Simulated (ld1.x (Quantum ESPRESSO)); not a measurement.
**Run report: Re, pseudopotential generation**

Rhenium (Re, Z = 75), core [Kr] 4d10 4f14, reference valence 5s2 5p6 5d5 6s1.5 6p0 (an ion of charge +0.5), valence charge 15. Level asked for: ultrasoft potential, BP86, fully relativistic, made with ld1.x (Quantum ESPRESSO) 7.5.

The input:
```
 &input
   title='Re', zed=75., rel=2, dft='BP', iswitch=3,
   config='[Xe] 4f14 5d5 6s1.5 6p0', rel_dist='average',
   nld=5, rlderiv=2.45, eminld=-9.0, emaxld=5.0, deld=0.04
 /
 &inputp
   pseudotype=3, tm=.true., lloc=-1, rcloc=1.30,
   nlcc=.false.,
   which_augfun='PSQ', rmatch_augfun=1.35,
   file_pseudopw='Re.UPF', file_wfcaegen='ae.wfc', file_wfcncgen='nc.wfc', file_beta='beta', file_chi='chi', file_wfcusgen='us.wfc'
 /
6
5S  1  0   2.00   0.00  1.40  1.45  0.0
6S  2  0   1.50   0.00  1.40  1.45  0.0
5P  2  1   6.00   0.00  1.65  2.25  0.0
6P  3  1   0.00   0.00  1.65  2.25  0.0
5D  3  2   5.00   0.00  1.80  2.25  0.0
5D  3  2   0.00   0.40  1.80  2.25  0.0
 &test
   configts(1)='5s2 5p6 5d5 6s1.5 6p0'
 /
```

Hardware: 1 CPU thread, shared host.

Run as:
```bash
ld1.x < Re.in > Re.out
```

Output:
```
     Program LD1 v.7.5
     --------------------------- All-electron run ----------------------------

     Re
     dirac relativistic calculation

     atomic number is 75.00
     dft =BP   lsd =0 sic =0 latt =0  beta=0.20 tr2=1.0E-14
     Exchange-correlation= BP
                           (   1   1   1   1   0   0   0)
     mesh =1275 r(mesh) = 100.23444 a.u. xmin = -7.00 dx = 0.01250
     1 Ry =  13.60569312 eV, c = 137.03599908

     n l j   nl                  e(Ry)          e(Ha)          e(eV)
     Spin orbit split results
     1 0 0.5 1S 1( 2.00)     -5260.7441     -2630.3721    -71576.0702
     2 0 0.5 2S 1( 2.00)      -911.6637      -455.8318    -12403.8161
     2 1 0.5 2P 1( 2.00)      -872.2697      -436.1348    -11867.8338
     2 1 1.5 2P 1( 4.00)      -766.4031      -383.2015    -10427.4449
     3 0 0.5 3S 1( 2.00)      -211.2733      -105.6366     -2874.5196
     3 1 0.5 3P 1( 2.00)      -193.7044       -96.8522     -2635.4827
     3 1 1.5 3P 1( 4.00)      -170.7154       -85.3577     -2322.7011
     4 0 0.5 4S 1( 2.00)       -44.3100       -22.1550      -602.8688
     4 1 0.5 4P 1( 2.00)       -36.9832       -18.4916      -503.1821
     4 1 1.5 4P 1( 4.00)       -31.6195       -15.8098      -430.2058
     3 2 1.5 3D 1( 4.00)      -141.2392       -70.6196     -1921.6574
     3 2 2.5 3D 1( 6.00)      -136.2506       -68.1253     -1853.7845
     5 0 0.5 5S 1( 2.00)        -6.5383        -3.2691       -88.9579
     5 1 0.5 5P 1( 2.00)        -4.3248        -2.1624       -58.8418
     5 1 1.5 5P 1( 4.00)        -3.5170        -1.7585       -47.8511
     4 2 1.5 4D 1( 4.00)       -19.6008        -9.8004      -266.6827
     4 2 2.5 4D 1( 6.00)       -18.6102        -9.3051      -253.2040
     4 3 2.5 4F 1( 6.00)        -3.4896        -1.7448       -47.4785
     4 3 3.5 4F 1( 8.00)        -3.3050        -1.6525       -44.9663
     5 2 1.5 5D 1( 2.00)        -0.7148        -0.3574        -9.7259
     5 2 2.5 5D 1( 3.00)        -0.6485        -0.3242        -8.8231
     6 0 0.5 6S 1( 1.50)        -0.6913        -0.3456        -9.4054
     6 1 0.5 6P 1( 0.00)        -0.3424        -0.1712        -4.6589
     6 1 1.5 6P 1( 0.00)        -0.2886        -0.1443        -3.9267
     Averaged results
     1 0     1S 1( 2.00)     -5260.7441     -2630.3721    -71576.0702
     2 0     2S 1( 2.00)      -911.6637      -455.8318    -12403.8161
     2 1     2P 1( 6.00)      -801.6919      -400.8460    -10907.5745
     3 0     3S 1( 2.00)      -211.2733      -105.6366     -2874.5196
     3 1     3P 1( 6.00)      -178.3784       -89.1892     -2426.9616
     4 0     4S 1( 2.00)       -44.3100       -22.1550      -602.8688
     4 1     4P 1( 6.00)       -33.4074       -16.7037      -454.5312
     3 2     3D 1(10.00)      -138.2461       -69.1230     -1880.9336
     5 0     5S 1( 2.00)        -6.5383        -3.2691       -88.9579
     5 1     5P 1( 6.00)        -3.7863        -1.8931       -51.5147
     4 2     4D 1(10.00)       -19.0064        -9.5032      -258.5955
     4 3     4F 1(14.00)        -3.3841        -1.6920       -46.0429
     5 2     5D 1( 5.00)        -0.6750        -0.3375        -9.1842
     6 0     6S 1( 1.50)        -0.6913        -0.3456        -9.4054
     6 1     6P 1( 0.00)        -0.3065        -0.1533        -4.1708

     final scf error:  3.5E-15 reached in  32 iterations

     Etot =  -33439.389178 Ry,  -16719.694589 Ha, -454966.067380 eV

     Ekin =   37825.754325 Ry,   18912.877163 Ha,  514645.605497 eV
     Encl =  -83643.049103 Ry,  -41821.524551 Ha,-1138021.657965 eV
     Eh   =   13047.686487 Ry,    6523.843243 Ha,  177522.818306 eV
     Exc  =    -669.780888 Ry,    -334.890444 Ha,   -9112.833219 eV

     normalization and overlap integrals

     s(1S/1S) =  1.000000  <r> =   0.0180  <r2> =    0.0004  r(max) =   0.0112
     s(2S/2S) =  1.000000  <r> =   0.0756  <r2> =    0.0068  r(max) =   0.0644
     s(2P/2P) =  1.000000  <r> =   0.0625  <r2> =    0.0049  r(max) =   0.0483
     s(2P/2P) =  1.000000  <r> =   0.0705  <r2> =    0.0061  r(max) =   0.0547
     s(3S/3S) =  1.000000  <r> =   0.1969  <r2> =    0.0445  r(max) =   0.1818
     s(3P/3P) =  1.000000  <r> =   0.1869  <r2> =    0.0407  r(max) =   0.1708
     s(3P/3P) =  1.000000  <r> =   0.2019  <r2> =    0.0473  r(max) =   0.1841
     s(4S/4S) =  1.000000  <r> =   0.4404  <r2> =    0.2192  r(max) =   0.4148
     s(4P/4P) =  1.000000  <r> =   0.4450  <r2> =    0.2256  r(max) =   0.4148
     s(4P/4P) =  1.000000  <r> =   0.4784  <r2> =    0.2604  r(max) =   0.4415
     s(3D/3D) =  1.000000  <r> =   0.1765  <r2> =    0.0366  r(max) =   0.1451
     s(3D/3D) =  1.000000  <r> =   0.1811  <r2> =    0.0384  r(max) =   0.1488
     s(5S/5S) =  1.000000  <r> =   1.0364  <r2> =    1.2070  r(max) =   0.9347
     s(5P/5P) =  1.000000  <r> =   1.1372  <r2> =    1.4654  r(max) =   1.0075
     s(5P/5P) =  1.000000  <r> =   1.2399  <r2> =    1.7443  r(max) =   1.0860
     s(4D/4D) =  1.000000  <r> =   0.4934  <r2> =    0.2822  r(max) =   0.4361
     s(4D/4D) =  1.000000  <r> =   0.5048  <r2> =    0.2952  r(max) =   0.4471
     s(4F/4F) =  1.000000  <r> =   0.5761  <r2> =    0.4128  r(max) =   0.4148
     s(4F/4F) =  1.000000  <r> =   0.5849  <r2> =    0.4261  r(max) =   0.4200
     s(5D/5D) =  1.000000  <r> =   1.8474  <r2> =    4.0956  r(max) =   1.3945
     s(5D/5D) =  1.000000  <r> =   1.9256  <r2> =    4.4631  r(max) =   1.4478
     s(6S/6S) =  1.000000  <r> =   2.9476  <r2> =    9.8456  r(max) =   2.5093
     s(6P/6P) =  1.000000  <r> =   3.7988  <r2> =   16.5710  r(max) =   3.1425
     s(6P/6P) =  1.000000  <r> =   4.1801  <r2> =   20.0759  r(max) =   3.4730

     ------------------------ End of All-electron run ------------------------

     --------------------- Generating US pseudopotential ---------------------

      Generating local potential from pseudized AE potential:
      Matching radius rcloc =   1.3000

      Local pseudo, rcloc= 1.294 Estimated cut-off energy=    14.87 Ry

     Fully relativistic calculation: |psi|^2

     Wfc 5S LC norm =  0.99954339 SC norm =  0.00045658 missing  0.00000003

     Wfc 6S LC norm =  0.99994331 SC norm =  0.00005339 missing  0.00000330

     Wfc 5P LC norm =  0.99962146 SC norm =  0.00037849 missing  0.00000005

     Wfc 5P LC norm =  0.99967789 SC norm =  0.00032182 missing  0.00000029

     Wfc 6P LC norm =  0.99996738 SC norm =  0.00003209 missing  0.00000053

     Wfc 6P LC norm =  0.99997293 SC norm =  0.00002277 missing  0.00000429

     Wfc 5D LC norm =  0.99985021 SC norm =  0.00014975 missing  0.00000004

     Wfc 5D LC norm =  0.99986164 SC norm =  0.00013395 missing  0.00000441
      Wfc-us  5S rcutus= 1.466  Estimated cut-off energy=    24.88 Ry
      Wfc-us  6S rcutus= 1.466  Estimated cut-off energy=    47.66 Ry
      Wfc-us  5P rcutus= 2.242  Estimated cut-off energy=    17.76 Ry
      Wfc-us  5P rcutus= 2.242  Estimated cut-off energy=    17.45 Ry
      Wfc-us  6P rcutus= 2.242  Estimated cut-off energy=    13.57 Ry
      Wfc-us  6P rcutus= 2.242  Estimated cut-off energy=    32.70 Ry
      Wfc-us  5D rcutus= 2.242  Estimated cut-off energy=    23.15 Ry
      Wfc-us  5D rcutus= 2.242  Estimated cut-off energy=    23.05 Ry
      Wfc-us  5D rcutus= 2.242  Estimated cut-off energy=    34.11 Ry
      Wfc-us  5D rcutus= 2.242  Estimated cut-off energy=    31.98 Ry

     Q pseudized with Bessel functions
     Expected ecutrho=     211.6152 due to l1=  2   l2=  2

 %%%%%%%%%%%%%%%%%%%%%%%%%%%%%%%%%%%%%%%%%%%%%%%%%%%%%%%%%%%%%%%%%%%%%%%%%%%%%%
     Error in routine chargeps (1):
     negative rho
 %%%%%%%%%%%%%%%%%%%%%%%%%%%%%%%%%%%%%%%%%%%%%%%%%%%%%%%%%%%%%%%%%%%%%%%%%%%%%%

     stopping ...
```

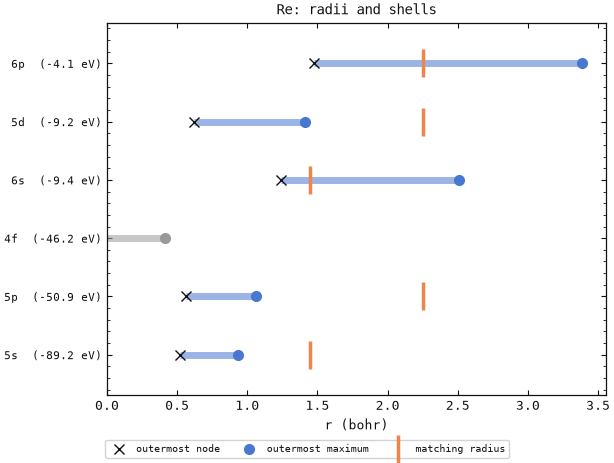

Outer shells of the all-electron reference atom: each bar runs from the outermost node (or the nucleus) to the outermost maximum of u(r); the tick is the radius chosen for the pseudo-wave. Shells without a tick have no pseudo-wave of their own. Levels, nodes and maxima are from ld1.x, scalar-relativistic.

- Radii against the shells: 5s: 1.45 bohr, outside the maximum; 5p: 2.25 bohr, outside the maximum; 6s: 1.45 bohr, between node and maximum; 5d: 2.25 bohr, outside the maximum; 6p: 2.25 bohr, between node and maximum.

What the run reported:

```tsv
quantity	value
outcome	ended with an error
```

Diagnosis:

The generator stopped with the message “chargeps: negative rho”. In words: the spherical valence density built from the smooth waves and the augmentation charge turned negative at some radius.

Run time: the run behind this lasted 0.18 s of wall time on one thread (processor not recorded).
